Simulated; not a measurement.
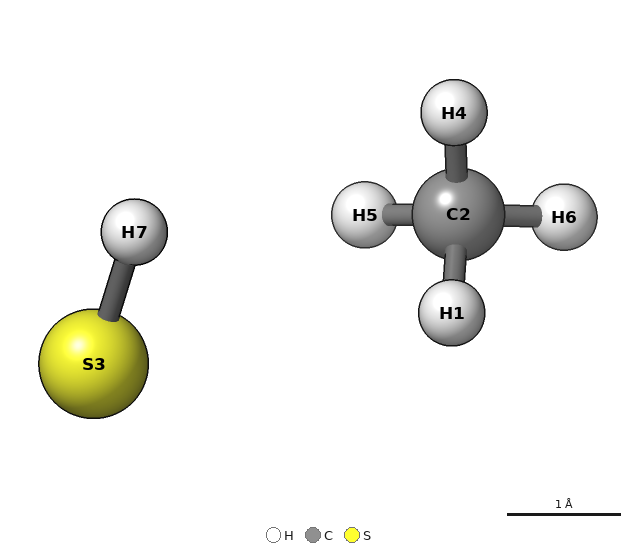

The atoms are numbered. The species is neutral and a spin doublet. The geometry was computed by an optimisation with PBE0-D4/def2-TZVP. No frequency run is at hand to confirm it as a minimum.

Describe the coordination of atom 2.

C2 has 4 neighbours (H1 at 1.09, H4 at 1.09, H5 at 1.09, H6 at 1.09 Å); the arrangement is tetrahedral.

Which bond is the longest?

S3–H7, 1.345 Å.

Time and hardware: the PBE0-D4/def2-TZVP run behind this (7 atoms in its input) took 1.9 min of wall time on 2 threads (processor not recorded). The program was a development build.
